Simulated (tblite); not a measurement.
# Geometry relaxation of C7H16FNSi

C7H16FNSi, computed with GFN2-xTB geometry optimisation, gas phase (tblite 0.8.0).

It belongs to a series of runs on one base structure; here: constitutional isomer.

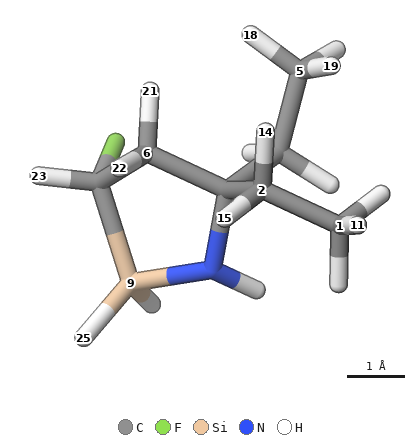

**Figure 1.** The input geometry (stick view, seen at a tilt; atoms are numbered from 1 in the order of the input).

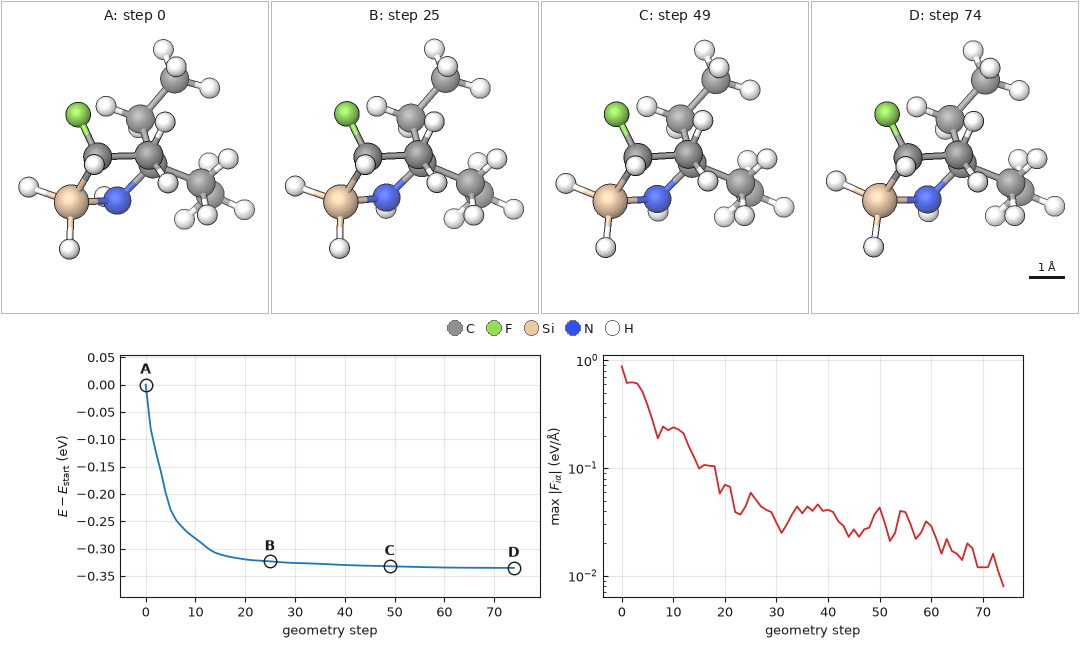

**Figure 2.** Frames of the relaxation (ball-and-stick view, seen at a tilt) above the curves, on which the letters mark them (steps are counted from 0).

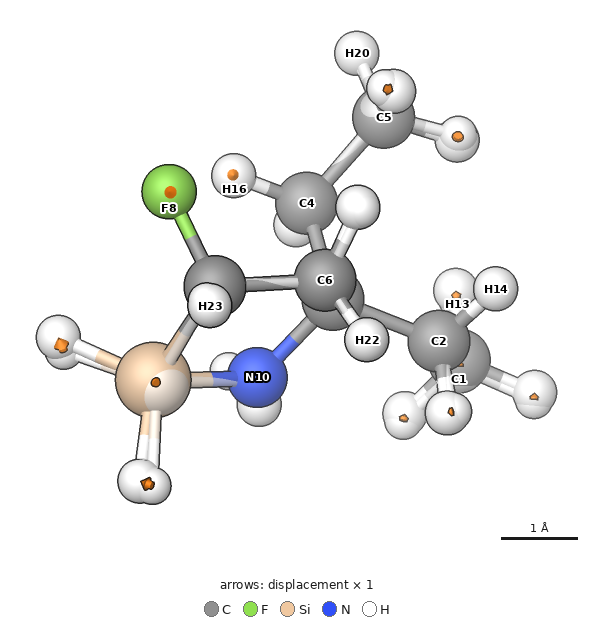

**Figure 3.** Start (faint) and end (solid) with the displacements as orange arrows, at true length (ball-and-stick view, seen at a tilt). The two geometries are laid on each other by the best rigid fit. After 74 geometry steps the energy has fallen by 0.335 eV. Largest force component: 0.88 eV/Å at the start, 0.008 eV/Å at the end. The largest move after the best rigid fit is that of H26, 0.60 Å. Largest moves by element: H 0.60 Å, F 0.14 Å, Si 0.11 Å, C 0.09 Å, N 0.04 Å. Among the contacts that change: C3–N10 1.496 → 1.460 Å, C3–C6 1.575 → 1.539 Å, C7–F8 1.359 → 1.394 Å, C3–C4 1.574 → 1.541 Å. Among the angles that change: Si9–N10–H26 109.0° → 124.7°, N10–Si9–H24 108.1° → 118.2°, C7–Si9–H24 114.9° → 109.7°. (Atoms are counted from 1 in the order of the input.)

The input and output of the run follow.

The input:
```
{"job": {"kind": "relax", "xc": "GFN2-xTB", "basis": "xTB"}, "charge": 0, "multiplicity": 1}
C      2.692900    -0.091200    -0.260900
C      1.507300    -0.380200     0.659900
C      0.113000    -0.191600     0.054200
C     -0.104800     1.254600    -0.528200
C      0.092200     2.382000     0.484700
C     -0.985100    -0.564100     1.120200
C     -2.282100    -0.967700     0.402900
F     -2.970000     0.159300     0.079200
Si    -1.681300    -1.832300    -1.160400
N     -0.078400    -1.188100    -1.045100
H      3.624100    -0.315000     0.248100
H      2.640500    -0.701500    -1.165500
H      2.708400     0.966900    -0.540100
H      1.615600     0.233300     1.567300
H      1.613000    -1.414400     1.015800
H     -1.113700     1.348700    -0.930200
H      0.582000     1.417400    -1.357800
H     -0.616000     2.319000     1.307800
H      1.107600     2.399600     0.889800
H     -0.064600     3.346100    -0.016600
H     -1.169300     0.260700     1.829500
H     -0.629700    -1.419000     1.715200
H     -2.916300    -1.586700     1.049100
H     -2.288300    -1.334900    -2.422800
H     -1.597000    -3.299100    -1.045200
H      0.178800    -0.778900    -1.937600
```

The first line tells a small driver script what to run in tblite; the rest is the geometry in Å.

Run as:
```bash
OMP_NUM_THREADS=1 python <driver script> task.json out
```

Output:
```
step      E/eV     max force
  0    -885.98759    1.127
  1    -886.06812    0.628
  2    -886.10917    0.631
  3    -886.14486    0.613
  4    -886.18501    0.546
  5    -886.21643    0.422
  6    -886.23385    0.291
  7    -886.24492    0.228
  8    -886.25449    0.255
  9    -886.26223    0.252
 10    -886.26895    0.271
 11    -886.27589    0.251
 12    -886.28335    0.223
 13    -886.29023    0.193
 14    -886.29510    0.133
 15    -886.29819    0.111
 16    -886.30064    0.126
 17    -886.30277    0.111
 18    -886.30434    0.139
 19    -886.30577    0.071
 20    -886.30721    0.086
 21    -886.30830    0.071
 22    -886.30904    0.050
 23    -886.30960    0.042
 24    -886.31017    0.053
 25    -886.31084    0.066
 26    -886.31156    0.059
 27    -886.31228    0.048
 28    -886.31295    0.045
 29    -886.31346    0.040
 30    -886.31379    0.035
 31    -886.31403    0.033
 32    -886.31428    0.034
 33    -886.31460    0.043
 34    -886.31498    0.048
 35    -886.31538    0.056
 36    -886.31578    0.051
 37    -886.31620    0.043
 38    -886.31665    0.054
 39    -886.31709    0.048
 40    -886.31749    0.044
 41    -886.31784    0.043
 42    -886.31813    0.033
 43    -886.31839    0.031
 44    -886.31863    0.029
 45    -886.31887    0.039
 46    -886.31908    0.029
 47    -886.31926    0.030
 48    -886.31946    0.032
 49    -886.31972    0.043
 50    -886.32004    0.050
 51    -886.32032    0.031
 52    -886.32052    0.029
 53    -886.32068    0.028
 54    -886.32089    0.044
 55    -886.32115    0.044
 56    -886.32139    0.031
 57    -886.32156    0.025
 58    -886.32170    0.031
 59    -886.32186    0.038
 60    -886.32204    0.033
 61    -886.32219    0.023
 62    -886.32229    0.020
 63    -886.32236    0.024
 64    -886.32244    0.022
 65    -886.32251    0.023
 66    -886.32256    0.018
 67    -886.32260    0.021
 68    -886.32264    0.019
 69    -886.32267    0.012
 70    -886.32270    0.013
 71    -886.32272    0.017
 72    -886.32275    0.019
 73    -886.32277    0.014
 74    -886.32279    0.009
```

Trajectory as extended XYZ (Å, eV, eV/Å), 4 of the 75 frames kept, from step=0 to step=74:
```
26
Properties=species:S:1:pos:R:3:forces:R:3 step=0 energy=-885.98759
C     2.6929   -0.0912   -0.2609   -0.2890   0.2520  -0.2690
C     1.5073   -0.3802    0.6599    0.4160  -0.1560   0.5260
C     0.1130   -0.1916    0.0542   -0.8220  -0.0370  -0.3580
C    -0.1048    1.2546   -0.5282    0.0940  -0.4210   0.6430
C     0.0922    2.3820    0.4847    0.1980   0.3070  -0.1210
C    -0.9851   -0.5641    1.1202    0.4010   0.1420  -0.0970
C    -2.2821   -0.9677    0.4029    0.7140  -0.5340   0.6890
F    -2.9700    0.1593    0.0792   -0.7600   0.6780  -0.0830
Si   -1.6813   -1.8323   -1.1604    0.4210  -0.3140  -0.8800
N    -0.0784   -1.1881   -1.0451   -0.1440   0.8620   0.1000
H     3.6241   -0.3150    0.2481    0.0370  -0.0420   0.0690
H     2.6405   -0.7015   -1.1655   -0.0330   0.1240   0.1480
H     2.7084    0.9669   -0.5401    0.0380  -0.2340  -0.0260
H     1.6156    0.2333    1.5673   -0.1930   0.0470  -0.2610
H     1.6130   -1.4144    1.0158   -0.2240   0.0460  -0.2420
H    -1.1137    1.3487   -0.9302   -0.0530  -0.2540   0.0570
H     0.5820    1.4174   -1.3578    0.1180  -0.1570  -0.0340
H    -0.6160    2.3190    1.3078    0.0480  -0.0410  -0.0530
H     1.1076    2.3996    0.8898   -0.1920  -0.1020  -0.0390
H    -0.0646    3.3461   -0.0166   -0.0250  -0.2450   0.1160
H    -1.1693    0.2607    1.8295    0.0760  -0.2200  -0.3970
H    -0.6297   -1.4190    1.7152   -0.0720   0.1770  -0.3000
H    -2.9163   -1.5867    1.0491   -0.0610   0.2970   0.0600
H    -2.2883   -1.3349   -2.4228   -0.1300  -0.2460   0.4600
H    -1.5970   -3.2991   -1.0452   -0.1200   0.2210   0.0230
H     0.1788   -0.7789   -1.9376    0.5560  -0.1510   0.2720
26
Properties=species:S:1:pos:R:3:forces:R:3 step=25 energy=-886.31084
C     2.6663   -0.0770   -0.2700   -0.0100   0.0000   0.0070
C     1.4880   -0.3832    0.6492   -0.0090   0.0050  -0.0060
C     0.0929   -0.1577    0.0344    0.0110  -0.0110   0.0020
C    -0.1111    1.2733   -0.4993    0.0010  -0.0170   0.0140
C     0.1062    2.4000    0.5048    0.0040  -0.0040  -0.0020
C    -0.9753   -0.5328    1.0787    0.0590   0.0040   0.0200
C    -2.2589   -0.9659    0.3886    0.0230   0.0260   0.0440
F    -3.0437    0.1483    0.1051   -0.0460   0.0130  -0.0460
Si   -1.6556   -1.8070   -1.2171    0.0120  -0.0170  -0.0430
N    -0.1080   -1.1034   -1.0603   -0.0010  -0.0190   0.0220
H     3.5987   -0.3056    0.2425   -0.0120   0.0060   0.0080
H     2.6243   -0.6872   -1.1696    0.0110   0.0260  -0.0120
H     2.6876    0.9715   -0.5551   -0.0080  -0.0080  -0.0100
H     1.5716    0.2187    1.5556   -0.0160   0.0060  -0.0030
H     1.5436   -1.4339    0.9454    0.0140   0.0070  -0.0150
H    -1.1341    1.3300   -0.8762    0.0220   0.0160  -0.0110
H     0.5608    1.4182   -1.3496   -0.0320   0.0000   0.0070
H    -0.5944    2.3288    1.3327    0.0140  -0.0050   0.0060
H     1.1174    2.3957    0.9034    0.0060  -0.0170  -0.0040
H    -0.0587    3.3575    0.0154   -0.0020   0.0010  -0.0130
H    -1.1559    0.2869    1.7735   -0.0190   0.0010  -0.0260
H    -0.6118   -1.3894    1.6468   -0.0070  -0.0210   0.0360
H    -2.8761   -1.5768    1.0500   -0.0020  -0.0160   0.0420
H    -2.4882   -1.3961   -2.3453    0.0070   0.0170  -0.0230
H    -1.5741   -3.2633   -1.0685   -0.0270   0.0030  -0.0170
H     0.5674   -1.0269   -1.8017    0.0080   0.0040   0.0240
26
Properties=species:S:1:pos:R:3:forces:R:3 step=49 energy=-886.31972
C     2.6565   -0.0328   -0.2626    0.0030   0.0020  -0.0080
C     1.4917   -0.3814    0.6582   -0.0150   0.0010  -0.0010
C     0.0946   -0.1774    0.0451   -0.0240  -0.0160   0.0040
C    -0.1162    1.2470   -0.5046   -0.0060  -0.0190   0.0040
C     0.1396    2.3774    0.4867   -0.0040  -0.0020  -0.0090
C    -0.9834   -0.5282    1.0876    0.0050   0.0040   0.0180
C    -2.2614   -0.9803    0.3947    0.0120   0.0030   0.0000
F    -3.0709    0.1215    0.1244   -0.0120   0.0050  -0.0080
Si   -1.6668   -1.7887   -1.2338    0.0010  -0.0220  -0.0370
N    -0.0968   -1.1490   -1.0275   -0.0370  -0.0020  -0.0010
H     3.5979   -0.2424    0.2402    0.0030   0.0080   0.0190
H     2.6285   -0.6270   -1.1728    0.0000  -0.0180  -0.0140
H     2.6451    1.0176   -0.5383    0.0150   0.0210   0.0140
H     1.5610    0.2121    1.5707    0.0060   0.0010   0.0130
H     1.5738   -1.4339    0.9394   -0.0040  -0.0020   0.0030
H    -1.1489    1.3086   -0.8521    0.0030   0.0080  -0.0060
H     0.5275    1.3792   -1.3777   -0.0060   0.0010   0.0100
H    -0.5327    2.3122    1.3382    0.0070   0.0000   0.0030
H     1.1624    2.3674    0.8545    0.0020   0.0020  -0.0160
H    -0.0366    3.3344    0.0009    0.0020   0.0050  -0.0190
H    -1.1878    0.3184    1.7413    0.0140   0.0010   0.0260
H    -0.6275   -1.3579    1.6992    0.0060  -0.0120  -0.0080
H    -2.8640   -1.6086    1.0547    0.0060  -0.0030   0.0060
H    -2.4634   -1.3007   -2.3618    0.0140   0.0000   0.0230
H    -1.6517   -3.2523   -1.1483    0.0050   0.0290  -0.0110
H     0.6085   -1.1127   -1.7432    0.0040   0.0010  -0.0070
26
Properties=species:S:1:pos:R:3:forces:R:3 step=74 energy=-886.32279
C     2.6580   -0.0116   -0.2388    0.0000  -0.0020  -0.0010
C     1.4886   -0.3797    0.6691   -0.0050   0.0010  -0.0020
C     0.0920   -0.1883    0.0512   -0.0040  -0.0010   0.0010
C    -0.1258    1.2294   -0.5114   -0.0020  -0.0020  -0.0010
C     0.1553    2.3766    0.4525   -0.0020   0.0000   0.0000
C    -0.9807   -0.5443    1.0964   -0.0020  -0.0030   0.0020
C    -2.2620   -0.9879    0.4036    0.0000   0.0040   0.0020
F    -3.0773    0.1151    0.1544   -0.0050   0.0000   0.0030
Si   -1.6792   -1.7684   -1.2447    0.0060   0.0060   0.0030
N    -0.0970   -1.1664   -1.0166    0.0080  -0.0010   0.0010
H     3.5952   -0.2189    0.2735    0.0030   0.0000   0.0000
H     2.6427   -0.5968   -1.1556    0.0030  -0.0050  -0.0010
H     2.6437    1.0423   -0.5022    0.0020   0.0000   0.0020
H     1.5451    0.2076    1.5872    0.0010   0.0020  -0.0040
H     1.5805   -1.4332    0.9441    0.0000   0.0020  -0.0020
H    -1.1643    1.2926   -0.8403   -0.0030  -0.0060  -0.0010
H     0.5008    1.3451   -1.3991    0.0040   0.0010   0.0010
H    -0.4855    2.3202    1.3286   -0.0020  -0.0010   0.0020
H     1.1905    2.3811    0.7833    0.0000  -0.0010  -0.0030
H    -0.0445    3.3231   -0.0456   -0.0050   0.0030   0.0040
H    -1.1759    0.2934    1.7652    0.0050   0.0010  -0.0050
H    -0.6221   -1.3848    1.6921    0.0010  -0.0020   0.0010
H    -2.8583   -1.6284    1.0580    0.0010   0.0020  -0.0020
H    -2.4718   -1.2308   -2.3518    0.0000   0.0010  -0.0010
H    -1.6802   -3.2318   -1.2099    0.0010   0.0030  -0.0010
H     0.6113   -1.1324   -1.7302   -0.0030  -0.0020   0.0030
```

Key numbers:

- outcome: converged
- total energy: −886.3228 eV
- hardware: 1 CPU thread, shared host
- wall time: 0.72 s
- peak memory: 0.18 GiB

Hardware used: one thread of Arm Neoverse V2. The machine was shared with other jobs.
